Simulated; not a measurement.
## The germanene monolayer under a gate

Aim: charge, voltage and capacitance of the germanene monolayer in a field-effect set-up.

Calculated with an electronic-structure code; plane-wave DFT, PBE-D3(BJ), built-in PAW.

**1. The starting structure**

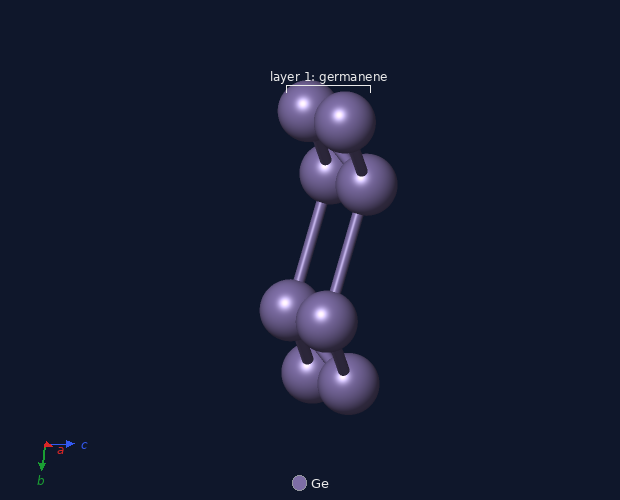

The cell as given, from the side, with the c axis across the page (germanium purple). 2×2×1 cells are drawn.

The cell holds 2 atoms: 2 Ge. Its edges and angles: a = 4.060 Å, b = 4.060 Å, c = 32.390 Å, α = 90.0°, β = 90.0°, γ = 120.0°. Vacuum lies along c.

**2. Relaxing the slab**

The starting cell is a guess, so the in-plane lattice and the atoms are relaxed first, with the slab cut off from its images along the normal.

The input, input.yaml:

```yaml
crystal:
  lattice:
    - [4.06, 0.0, 0.0]
    - [-2.03, 3.5160631394, 0.0]
    - [0.0, 0.0, 32.3899999992]
  atoms:
    - { symbol: Ge, position: [0.6666666667, 0.3333333333, 0.4893485644] }
    - { symbol: Ge, position: [0.3333333333, 0.6666666667, 0.5106514356] }
  periodic: [true, true, false]
kpoints:
  mp_grid: { grid: [12, 12, 1] }
hamiltonian:
  xc: pbe
  dispersion: d3bj
scf:
  occupations: { method: fermi_dirac, width: 0.05 }
  convergence: { dr2_threshold: 1.0e-09 }
relax:
  f_tol: 0.004
  max_steps: 90
  cell: {}
output:
  write_potential: true
  write_density: true
  volumetric_format: npy
```

Started as:

```
> dft run input.yaml --threads 4 --pin off --max-ram 12288MiB --backend cpu --events-out ev --progress --plain --runs-dir out
```

Numbers of over 12 decimals in the logs are rounded to 6 here.

The program printed:

```text
Warning: relax.cell: scf.convergence.dr2_threshold = 1e-9 eV is looser than the 1.75014723173e-10 eV advised for a relaxation that steers and ends on the stress (1e-10 eV for each atom of the cell: 2, times the square of relax.cell.stress_2d_tol = 0.05 N/m over 10.7 Å (the atoms' height at the walk's start and 5 Å past either face), 4.677e-2 GPa, over a crystal's default 0.05). What an SCF threshold leaves in a stress goes as its square root, and in the free energy as the threshold itself, and one threshold admits the most on a small cell: [figures from the program's tests cut] Set scf.convergence.dr2_threshold to 1.75014723173e-10 eV or tighter. [rest of the remark cut]
Engine: dft, aarch64-unknown-linux-gnu
Pseudopotentials: kind: paw
Pseudopotential: Ge, paw, valence charge 14, recommended cutoff 420 eV (normal), Ge.paw
Functional definition: PBE
  parameter kappa = 0.804
  parameter beta = 0.066725
  exchange = pbe_x(kappa = kappa, mu = beta*pi^2/3)
  correlation = pbe_c(beta = beta)
Crystal: 2 atoms, lattice volume = 462.374 Å³
Basis set: ecut = 420 eV, 9025 PW (Γ), exchange–correlation on 60×60×450 points (8 copies of the dense FFT grid, shifted against one another)
Bands: 18, of which v1, the nominal top of the filled ones, is band 14 counted from 1 (13 counted from 0)
Symmetry: 12 space group operations
Space group: P-3m1 (ITA 164), of the structure as read, at distance tolerance 7.7e-5 Å
k-points: 19 of 144
Non-local potential: Ge, projectors of the file, l = 0: 2, l = 1: 2, l = 2: 3, l = 3: 1
PAW form: soft (Blöchl's): semilocal exchange-correlation on the pseudo side does not see the compensation charge
PAW one-centre angular grid: Ge, 590 points (default); XC on 64 Gauss nodes
Initial density: superposition of atomic densities (neutral atoms: chi_scale 0, normalization atom), corrected by the library's trained network
Initial wavefunctions: pseudopotential atomic-orbital guess
Functional: x = pbe(κ = 0.804, μ = 0.219515), c = pbe(β = 0.066725)
SCF iter   1: F=—  HF=-8589.314111 eV  |F-HF|=—  |Δ(HF+E_count)|=         —  Δρ=7.25e-4  dr2=3.59e-3  ethr=1.77e-3  ⟨swp⟩=8.6  Hψ=2050  notcnv=0
preconditioner: auto → LDOS  [metal: Δε(μ)=0.467 eV  Ē_g=8.392 eV  σ=0.050 eV  W_gap=0.50  n_scr=16 (ndim 8)  ℏωp=4.9 eV  f_vac=0.844  D(μ)=0.28/eV (n_scr^D=2)  β→1.0]
SCF iter   2: F=—  HF=-8589.312674 eV  |F-HF|=—  |Δ(HF+E_count)|=   1.44e-3  Δρ=3.76e-4  dr2=4.98e-4  ethr=1.28e-5  ⟨swp⟩=3.1  Hψ=957  notcnv=0
SCF iter   3: F=—  HF=-8589.312507 eV  |F-HF|=—  |Δ(HF+E_count)|=   1.68e-4  Δρ=9.80e-5  dr2=4.95e-5  ethr=1.78e-6  ⟨swp⟩=2.6  Hψ=668  notcnv=0
SCF iter   4: F=—  HF=-8589.312499 eV  |F-HF|=—  |Δ(HF+E_count)|=   7.37e-6  Δρ=2.57e-5  dr2=2.51e-6  ethr=1.77e-7  ⟨swp⟩=3.0  Hψ=687  notcnv=0
SCF iter   5: F=—  HF=-8589.312492 eV  |F-HF|=—  |Δ(HF+E_count)|=   7.37e-6  Δρ=5.03e-6  dr2=9.58e-8  ethr=8.95e-9  ⟨swp⟩=3.6  Hψ=870  notcnv=0
SCF iter   6: F=—  HF=-8589.312492 eV  |F-HF|=—  |Δ(HF+E_count)|=   1.76e-7  Δρ=1.64e-6  dr2=9.85e-9  ethr=3.42e-10  ⟨swp⟩=2.7  Hψ=632  notcnv=0
SCF iter   7: F=-8589.312492 eV  HF=-8589.312492 eV  |F-HF|=2.16e-9  |Δ(HF+E_count)|=   2.12e-8  Δρ=1.99e-7  dr2=1.86e-10  ethr=3.57e-12  ⟨swp⟩=8.9  Hψ=2654  notcnv=0
SCF 1 converged in 7 iterations: F = -8589.312492 eV  dr2 = 1.86e-10
  greatest PAW one-centre occupation: 0.998 electrons in one spin orbital (limit 2), on the Ge atom at site 1 (counted from 0), in its partial waves of l = 2
relax step   1: F+E_penalty+E_count = -8589.31249203 eV  Δ(F+E_penalty+E_count) = +0.000e0 eV  max|allowed force component| = 6.594e-2 eV/Å  Δτ_max = 0.0000 Å  P = -0.649 N/m  Ω = 462.374 Å³  fix = [c, alpha, beta]  reactions: c -0.000 N/m  (7 SCF iters, accepted)
Crystal: 2 atoms, lattice volume = 457.871 Å³
Basis set: ecut = 420 eV, 8989 PW (Γ), exchange–correlation on 60×60×450 points (8 copies of the dense FFT grid, shifted against one another)
Initial density: handed on by an earlier stage of this run
Initial wavefunctions: those handed on with the density
iter 1 solved again at ethr=9.02e-7 eV; its pass at ethr=3.10e-3 eV (dr2=2.53e-4 eV) is discarded
SCF iter   1: F=—  HF=-8589.316931 eV  |F-HF|=—  |Δ(HF+E_count)|=         —  Δρ=1.73e-4  dr2=2.67e-4  ethr=9.02e-7  ⟨swp⟩=3.2  Hψ=2185  notcnv=0
preconditioner: auto → LDOS  [metal: Δε(μ)=0.455 eV  Ē_g=8.455 eV  σ=0.050 eV  W_gap=0.50  n_scr=16 (ndim 8)  ℏωp=4.9 eV  f_vac=0.840  D(μ)=0.28/eV (n_scr^D=2)  β→1.0]
SCF iter   2: F=—  HF=-8589.316874 eV  |F-HF|=—  |Δ(HF+E_count)|=   5.65e-5  Δρ=9.16e-5  dr2=6.59e-5  ethr=9.02e-7  ⟨swp⟩=2.9  Hψ=676  notcnv=0
SCF iter   3: F=—  HF=-8589.316882 eV  |F-HF|=—  |Δ(HF+E_count)|=   7.76e-6  Δρ=1.50e-5  dr2=1.12e-6  ethr=2.35e-7  ⟨swp⟩=2.9  Hψ=649  notcnv=0
SCF iter   4: F=—  HF=-8589.316874 eV  |F-HF|=—  |Δ(HF+E_count)|=   8.39e-6  Δρ=3.65e-6  dr2=4.10e-8  ethr=4.00e-9  ⟨swp⟩=3.1  Hψ=722  notcnv=0
SCF iter   5: F=—  HF=-8589.316874 eV  |F-HF|=—  |Δ(HF+E_count)|=   1.78e-8  Δρ=1.11e-6  dr2=3.39e-9  ethr=1.47e-10  ⟨swp⟩=3.3  Hψ=771  notcnv=0
SCF iter   6: F=-8589.316874 eV  HF=-8589.316874 eV  |F-HF|=1.28e-9  |Δ(HF+E_count)|=   1.28e-8  Δρ=2.21e-7  dr2=1.32e-10  ethr=3.57e-12  ⟨swp⟩=9.8  Hψ=2149  notcnv=0
SCF 2 converged in 6 iterations: F = -8589.316874 eV  dr2 = 1.32e-10
relax step   2: F+E_penalty+E_count = -8589.31687377 eV  Δ(F+E_penalty+E_count) = -4.382e-3 eV  max|allowed force component| = 4.118e-2 eV/Å  Δτ_max = 0.0003 Å  P = -0.334 N/m  Ω = 457.871 Å³  energy of the carried Pulay correction = +7.100e-5 eV  fix = [c, alpha, beta]  reactions: c -0.000 N/m  (6 SCF iters, accepted)
Crystal: 2 atoms, lattice volume = 453.425 Å³
Basis set: ecut = 420 eV, 8905 PW (Γ), exchange–correlation on 60×60×450 points (8 copies of the dense FFT grid, shifted against one another)
iter 1 solved again at ethr=7.84e-7 eV; its pass at ethr=3.10e-3 eV (dr2=2.19e-4 eV) is discarded
SCF iter   1: F=—  HF=-8589.318445 eV  |F-HF|=—  |Δ(HF+E_count)|=         —  Δρ=1.90e-4  dr2=2.31e-4  ethr=7.84e-7  ⟨swp⟩=3.2  Hψ=2207  notcnv=0
preconditioner: auto → LDOS  [metal: Δε(μ)=0.455 eV  Ē_g=8.509 eV  σ=0.050 eV  W_gap=0.50  n_scr=16 (ndim 8)  ℏωp=4.9 eV  f_vac=0.840  D(μ)=0.28/eV (n_scr^D=2)  β→1.0]
SCF iter   2: F=—  HF=-8589.318415 eV  |F-HF|=—  |Δ(HF+E_count)|=   2.99e-5  Δρ=8.71e-5  dr2=5.57e-5  ethr=7.84e-7  ⟨swp⟩=2.3  Hψ=620  notcnv=0
SCF iter   3: F=—  HF=-8589.318425 eV  |F-HF|=—  |Δ(HF+E_count)|=   9.13e-6  Δρ=1.60e-5  dr2=1.26e-6  ethr=1.99e-7  ⟨swp⟩=3.1  Hψ=677  notcnv=0
SCF iter   4: F=—  HF=-8589.318417 eV  |F-HF|=—  |Δ(HF+E_count)|=   7.42e-6  Δρ=3.47e-6  dr2=3.62e-8  ethr=4.49e-9  ⟨swp⟩=2.9  Hψ=684  notcnv=0
SCF iter   5: F=—  HF=-8589.318417 eV  |F-HF|=—  |Δ(HF+E_count)|=   3.77e-8  Δρ=1.01e-6  dr2=2.71e-9  ethr=1.29e-10  ⟨swp⟩=3.3  Hψ=803  notcnv=0
SCF iter   6: F=-8589.318417 eV  HF=-8589.318417 eV  |F-HF|=1.21e-9  |Δ(HF+E_count)|=   9.21e-9  Δρ=2.02e-7  dr2=1.10e-10  ethr=3.57e-12  ⟨swp⟩=9.7  Hψ=2096  notcnv=0
SCF 3 converged in 6 iterations: F = -8589.318417 eV  dr2 = 1.10e-10
relax step   3: F+E_penalty+E_count = -8589.31841707 eV  Δ(F+E_penalty+E_count) = -1.543e-3 eV  max|allowed force component| = 1.122e-2 eV/Å  Δτ_max = 0.0036 Å  P = +0.020 N/m  Ω = 453.425 Å³  energy of the carried Pulay correction = +1.418e-4 eV  fix = [c, alpha, beta]  reactions: c +0.000 N/m  (6 SCF iters, accepted)
[...]
relax step   4: F+E_penalty+E_count = -8589.31843272 eV  Δ(F+E_penalty+E_count) = -1.564e-5 eV  max|allowed force component| = 1.909e-3 eV/Å  Δτ_max = 0.0016 Å  P = +0.001 N/m  Ω = 453.543 Å³  energy of the carried Pulay correction = +1.399e-4 eV  fix = [c, alpha, beta]  reactions: c +0.000 N/m  (5 SCF iters, accepted)
Basis set: ecut = 420 eV, 8905 PW (Γ), exchange–correlation on 54×54×450 points (8 copies of the dense FFT grid, shifted against one another)
Initial wavefunctions: pseudopotential atomic-orbital guess (no wavefunctions were taken with the density)
iter 1 solved again at ethr=1.97e-7 eV; its pass at ethr=3.10e-3 eV (dr2=5.52e-5 eV) is discarded
SCF iter   1: F=—  HF=-8589.318343 eV  |F-HF|=—  |Δ(HF+E_count)|=         —  Δρ=4.08e-6  dr2=2.10e-8  ethr=1.97e-7  ⟨swp⟩=4.9  Hψ=3307  notcnv=0
eigensolver tolerance schedule: the retry pair's looser diagonalisation over-reported the residual by 2629.50 of it (diagonalisation noise at 0.20 of the residual, at the tolerance the schedule requests for it); recorded, not acted on — ethr = c·dr2/N_el stays at c = 1.0e-1
SCF iter   2: F=—  HF=-8589.318294 eV  |F-HF|=—  |Δ(HF+E_count)|=   4.90e-5  Δρ=2.06e-6  dr2=1.13e-8  ethr=7.50e-11  ⟨swp⟩=3.9  Hψ=944  notcnv=0
SCF iter   3: F=—  HF=-8589.318294 eV  |F-HF|=—  |Δ(HF+E_count)|=   1.08e-8  Δρ=8.59e-7  dr2=2.20e-9  ethr=4.02e-11  ⟨swp⟩=2.1  Hψ=613  notcnv=0
SCF iter   4: F=-8589.318294 eV  HF=-8589.318294 eV  |F-HF|=5.49e-10  |Δ(HF+E_count)|=   3.17e-9  Δρ=1.75e-7  dr2=1.09e-10  ethr=3.57e-12  ⟨swp⟩=15.7  Hψ=2676  notcnv=0
SCF 5 converged in 4 iterations: F = -8589.318294 eV  dr2 = 1.09e-10
relax step   5: F+E_penalty+E_count = -8589.31829381 eV  Δ(F+E_penalty+E_count) = +1.389e-4 eV  max|allowed force component| = 1.888e-3 eV/Å  Δτ_max = 0.0000 Å  P = +0.001 N/m  Ω = 453.543 Å³  fix = [c, alpha, beta]  reactions: c +0.000 N/m  stress off target by 9.76e-4 N/m on what of the cell is left free  SCF on the basis re-selected at this cell (its energy is not comparable with the rows above)  (4 SCF iters)
basis re-selected at this cell: Δ(F+E_penalty+E_count) = +1.389e-4 eV, ΔP = +0.000 N/m vs the last step (what re-selecting the basis moved, of the pressure what is left beyond the Pulay correction that the steps carried, after the strain that the cell walked since its last selection, with what the two solves' SCF thresholds leave and, on support functions, any second-order correction that the steps lacked; it is no measure of the basis error at this ecutwfc). The dense FFT grid was sized anew with the basis: this SCF ran on 27×27×225 points, the steps before it on 30×30×225, so part of this shift can come from that change (see relax.cell in the input reference). [rest of the remark cut]
SCF converged after 4 iterations
Free energy (F): -8589.318294 eV
Harris-Foulkes:  -8589.318294 eV  (|F-HF|=5.49e-10)
Internal energy: -8589.316358 eV  (E = F + TS)
E sigma→0 (E₀):  -8589.317326 eV
Entropy (-TS):   -0.001936 eV (-0.968 meV/atom)
Fermi energy:    -4.465086 eV
--- Per-component energies (eV) ---
  E_band       = -651.409719
  E_kinetic    = 220.272982
  E_local      = -42444.020153  (includes V_loc(G=0)·N_el)
  E_nonlocal   = 834.370911
  E_hartree    = 20742.746403
  E_xc         = -149.595334
  E_vxc        = -126.906380  (∫ρ·V_xc dr)
  E_paw        = -4036.834874  (= ΣΔE_a)
  E_vpaw       = -620.620475  (= ΣTr[D̂ρ^β])
  E_aug_tail   = 0.000632  (compensation charges beyond the density's cutoff)
  E_ewald      = 16244.051570
  E_disp       = -0.308496  (pairwise vdW)
  E_smearing   = -0.001936  (= −TS)
  E_closure    = 0.000000  (closes the sum)
  Σ components = -8589.318294   (vs F -8589.318294, Δ=0.00e0)
--- Forces (eV/Å), atoms counted from 1 ---
  atom   1  Ge     0.00000000     0.00000000     0.00188762
  atom   2  Ge     0.00000000    -0.00000000    -0.00188762
  max |Σ_I F_I| component: 4.63e-18 eV/Å
--- 2D stress c σ (N/m, compression-positive) ---
        0.000976       0.000000      -0.000000
        0.000000       0.000976      -0.000000
       -0.000000      -0.000000       0.000000
  P = ½ c Tr σ = 0.0010 N/m
--- Band table (eV; the first three rows and the last of 19) ---
  k-point 0: bands = [... 10 lower, -15.7746, -7.9977, -4.9004, -4.9004, -3.8621, -2.1636, -0.5528, -0.5528]
  k-point 1: bands = [... 10 lower, -15.6978, -8.0479, -5.7683, -5.0612, -3.0010, -2.1267, -0.6500, -0.2603]
  k-point 2: bands = [... 10 lower, -15.4694, -8.4300, -6.5493, -5.4306, -2.4179, -2.0573, -0.3752, 0.0923]
  k-point 18: bands = [... 10 lower, -12.7017, -12.7017, -8.2089, -4.4651, -4.4651, -0.0545, 1.8735, 1.8735]
  the weakly bound empty levels are not read free of the cell's end (no_gap_told)
--- Relaxed structure (4 steps of the walk, 4 accepted, 1 SCFs on fresh bases) ---
  F+E_penalty+E_count = -8589.31829381 eV   max|allowed force component| = 1.888e-3 eV/Å   (the final SCF, on the basis selected at the relaxed cell)
  cell:  # Å, volume = 453.5430 Å³
    - [4.021041, 0, 0]
    - [-2.010520, 3.482323, 0]
    - [0, 0, 32.3899999992]
  atoms:
    - { symbol: Ge, position: [0.666667, 0.333333, 0.489417] }
    - { symbol: Ge, position: [0.333333, 0.666667, 0.510583] }
```

It took 9 s on 4 threads of Arm Neoverse V2, shared host; peak memory 0.75 GiB.

Relaxation path:

```
step  energy less that of the first step (eV)  largest force component (eV/Å)  volume (Å³)
   1                                   0.0000                          0.0659       462.37
   2                                  -0.0044                          0.0412       457.87
   3                                  -0.0059                          0.0112       453.42
   4                                  -0.0059                          0.0019       453.54
  5*                                  -0.0058                          0.0019       453.54
```

Relaxation steps marked * repeat the geometry before them on a plane-wave basis chosen anew for their cell, so energy and pressure can jump there.

The run keeps the 12 symmetry operations that it works with, so distortions that break them were not tested.

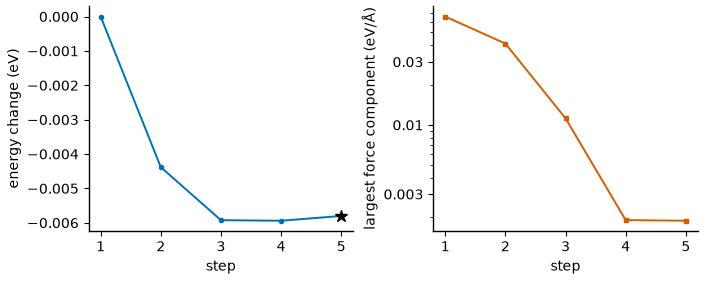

Energy and largest force along the relaxation. Stars mark steps on a basis chosen anew.

```
cell as run  before  after  change
      a (Å)   4.060  4.021  -1.0 %
      b (Å)   4.060  4.021  -1.0 %
```

The relaxed structure:

```
Ge
1.0
     4.02104    0.00000    0.00000
    -2.01052    3.48232    0.00000
     0.00000    0.00000   32.39000
Ge
2
Direct
  0.66667 0.33333 0.48942
  0.33333 0.66667 0.51058
```

Numbers from this step:

```yaml
energy_at_zero_smearing: -8589.3173 eV
```

The lattice constant a goes from 4.060 to 4.021 Å.

(Part 1 of 4 ends here.)

[Logs are printed without paths, hosts, clocks, repeated set-up lines and the standing remarks that a program may print on its own settings, such as how far it seeks lower states.]

[Hosts, paths, dates, database ids (printed as entryN), source tags and the programs' standing remarks are cut or masked in the printed files.]

[Maps of the electrostatic potential energy from the program leave out the sawtooth potential of an applied field or a dipole correction, so their vacuum need not be flat; planar profiles and work functions include it.]
